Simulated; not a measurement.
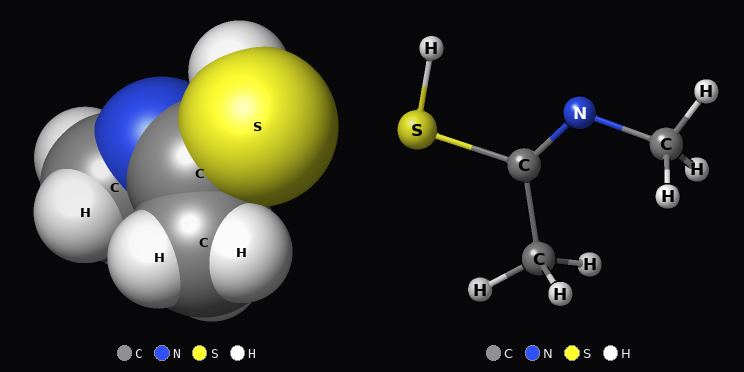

Both panels show the same species.

> What is the molecular formula?

C3H7NS, 12 atoms: 3 carbon, 7 hydrogen, 1 nitrogen and 1 sulfur.

> Count the bonded pairs by element.

6 C–H, 2 C–N, 1 C–C, 1 C–S, 1 S–H.

> Does it have rings?

It has no ring.

The parts below concern this one geometry. Atoms keep their numbers from picture to picture. Computed geometry: PBE0-D4/def2-TZVP optimisation. No frequency run is at hand to confirm it as a minimum.

Geometry

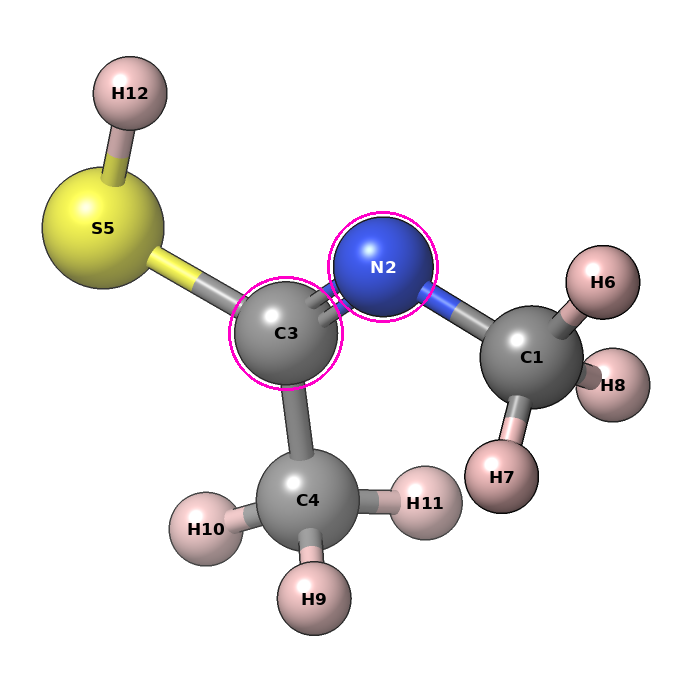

Distant atoms are faded towards the background colour. Circles mark the stereogenic atoms. No frequency run is at hand to confirm it as a minimum.

> What are the Cahn–Ingold–Prelog descriptors?

N2=C3: E.

Levels of theory compared

No frequency run is at hand to confirm it as a minimum. Program: an electronic-structure code.

At this fixed geometry, give HOMO–LUMO gap (eV) at these levels: B3LYP-D4/def2-TZVPP; PBE-D4/def2-TZVPP; PBE0-D4/def2-TZVPP; r2SCAN-D4/def2-TZVPP; ωB97M-V/def2-TZVPP; ωB97X-V/def2-TZVPP.

```json
{"level": "B3LYP-D4/def2-TZVPP", "HOMO–LUMO gap (eV)": "6.34"}
{"level": "PBE-D4/def2-TZVPP", "HOMO–LUMO gap (eV)": "4.63"}
{"level": "PBE0-D4/def2-TZVPP", "HOMO–LUMO gap (eV)": "6.79"}
{"level": "r2SCAN-D4/def2-TZVPP", "HOMO–LUMO gap (eV)": "5.04"}
{"level": "ωB97M-V/def2-TZVPP", "HOMO–LUMO gap (eV)": "11.12"}
{"level": "ωB97X-V/def2-TZVPP", "HOMO–LUMO gap (eV)": "11.34"}
```

Charges

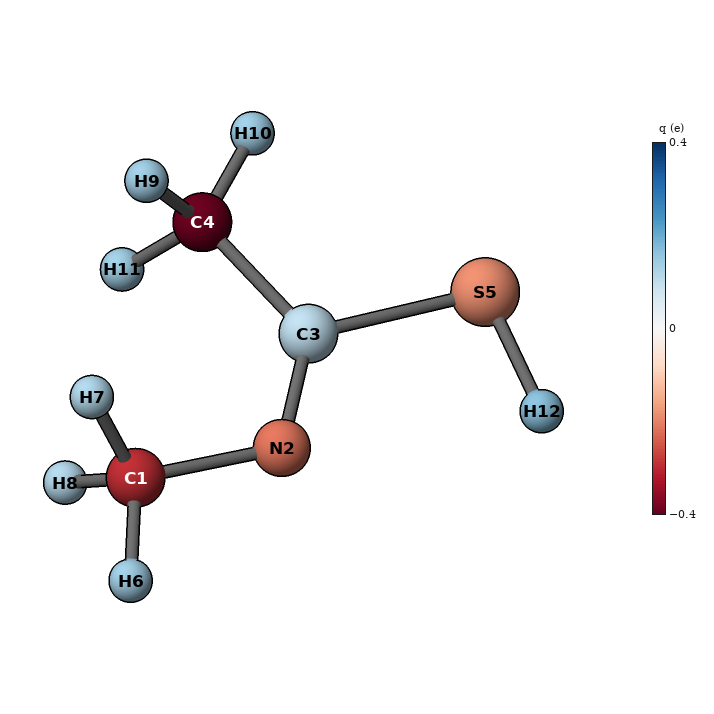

Atoms are coloured by their Mulliken charges. No frequency run is at hand to confirm it as a minimum. Level of theory: RKS PBE0-D4/def2-TZVP.

Give the Mulliken charges atom by atom.

```csv
atom,value (e)
C1,−0.29
N2,−0.22
C3,0.10
C4,−0.39
S5,−0.19
H6,0.14
H7,0.12
H8,0.12
H9,0.14
H10,0.14
H11,0.14
H12,0.17
```

Dipole moment

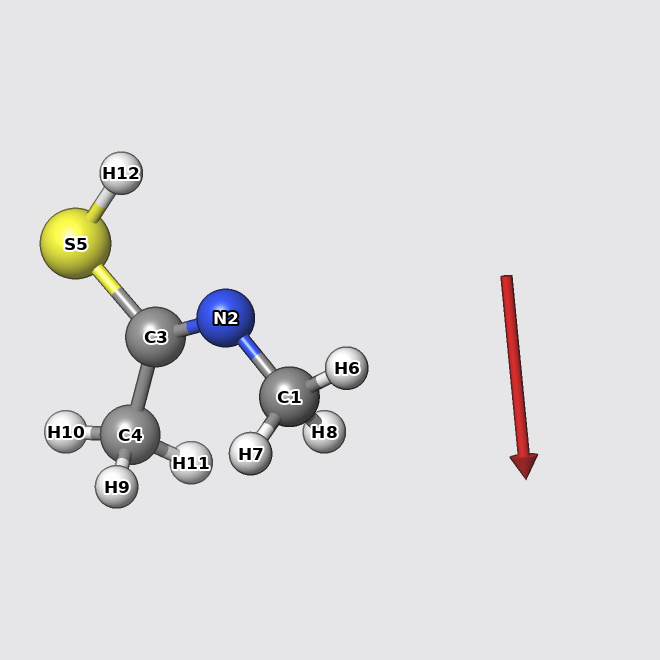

The arrow beside the molecule shows the direction of the dipole moment, from the negative to the positive end (its length means nothing). No frequency run is at hand to confirm it as a minimum. Level of theory: RKS B3LYP-D4/def2-TZVPP.

> Estimate the dipole moment.

1.80 D; it points from the side of H12 to the side of H9, H11 (the outermost atoms at the two ends).

Mulliken values depend strongly on the basis set and can even reverse the polarity of a bond.

Wall times with 12 atoms in the input: PBE-D4/def2-TZVPP single point, 2.5 s; PBE0-D4/def2-TZVPP single point, 3.1 s; B3LYP-D4/def2-TZVPP single point, 4.9 s; r2SCAN-D4/def2-TZVPP single point, 5 s; wB97X-V/def2-TZVPP single point, 8 s; wB97M-V/def2-TZVPP single point, 12 s; PBE0-D4/def2-TZVP relaxation, 31 s. They ran on 4 threads of Arm Neoverse V1. Launch command: `dft run in.yaml --threads 4 --pin off --events-out ev --progress --plain --max-ram 10444MiB`. Each time covers all that its run computed. The hosts were shared, so the times are rough. The program was a development build.
